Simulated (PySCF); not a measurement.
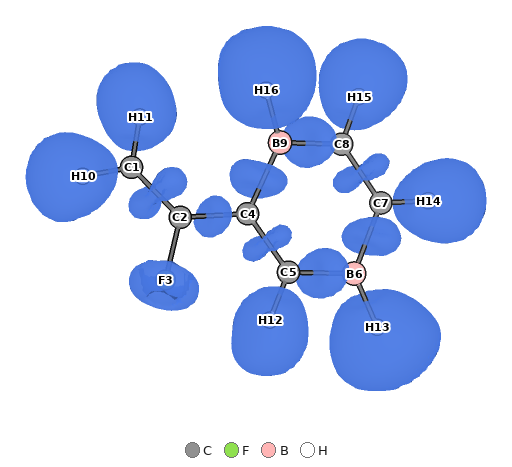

*C$_{6}$H$_{7}$B$_{2}$F (SMILES C=C(F)C1=CBC=CB1). Isosurface of the electron localisation function at 0.85 (blue), seen at a tilt. Core shells and regions of very low density are left out.*

Geometry: GFN2-xTB.

The calculation used PBE0/pcSseg-1, SCF density, gas phase, non-relativistic in PySCF.

Input file:

```
{"job": {"kind": "nmr", "xc": "PBE0", "basis": "pcSseg-1"}, "charge": 0, "multiplicity": 1}
C      2.778453     0.842554     0.032026
C      1.945345    -0.108580    -0.381105
F      2.491143    -1.187257    -1.004905
C      0.500899    -0.152346    -0.204084
C     -0.194754    -1.270010    -0.551975
B     -1.681990    -1.441484    -0.176278
C     -2.445557    -0.209401     0.375235
C     -1.772954     0.914694     0.698399
B     -0.322472     1.107179     0.204857
H      3.838069     0.760052    -0.132883
H      2.411848     1.714821     0.535820
H      0.360085    -2.090764    -0.997384
H     -2.164782    -2.508953    -0.144211
H     -3.504350    -0.267336     0.612029
H     -2.310307     1.725041     1.183585
H      0.063725     2.180734    -0.060537
```

Launched as:

```sh
OMP_NUM_THREADS=1 python probes_run.py task.json out
```

### What do the ELF domains correspond to?

The ELF exceeds this value in four regions between bonded B–C atoms (shared pairs), four regions between bonded C–C atoms (shared pairs), seven regions around hydrogen nuclei and one region wrapped around F (its lone pairs, merged into a ring or cap).

Values along some short contacts:
C–C (1.33 Å): the ELF peaks at about 0.95 between the atoms: a short, multiple covalent bond. C–F (1.36 Å): the ELF peaks at about 0.85 between the atoms, as expected for a shared but strongly polarised pair.

The PBE0/pcSseg-1 NMR shielding run behind this (16 atoms in its input) took 60 s of wall time on one thread of Arm Neoverse N1, with a peak memory of 0.83 GiB. The host was shared with other jobs, which can slow a run.
